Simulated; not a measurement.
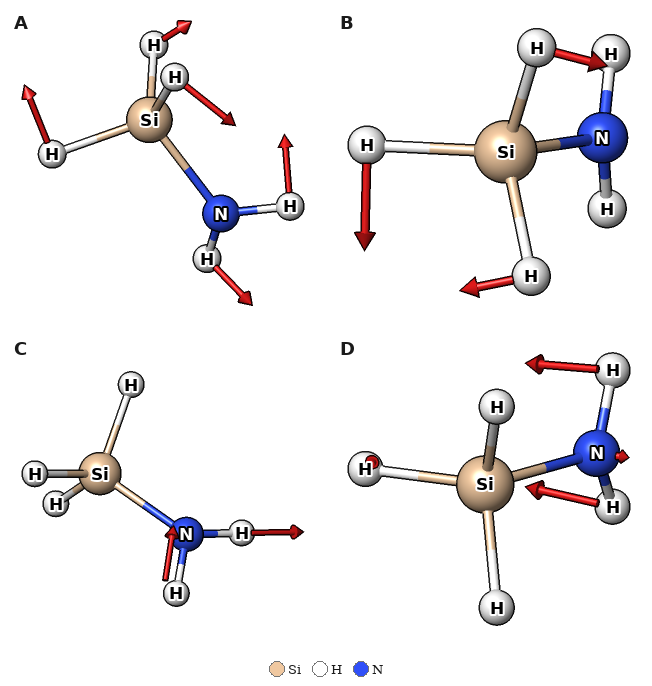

4 normal modes of one molecule or complex, as arrows. Harmonic vibrations computed with RKS PBE0-D4/def2-TZVP at a stationary point of the same level.

Match the panels to the wavenumbers 389 cm⁻¹, 625 cm⁻¹, 978 cm⁻¹, 3695 cm⁻¹.

Answer. A: 625 cm⁻¹, angle bending
B: 978 cm⁻¹, H–Si–H bending
C: 3695 cm⁻¹, out-of-phase stretching of 2 N–H bonds
D: 389 cm⁻¹

Run time: the PBE0-D4/def2-TZVP vibrational analysis behind this (7 atoms in its input) needed 9 s (wall time) on 8 threads of Arm Neoverse V2. The host was shared with other jobs. The program was a development build.
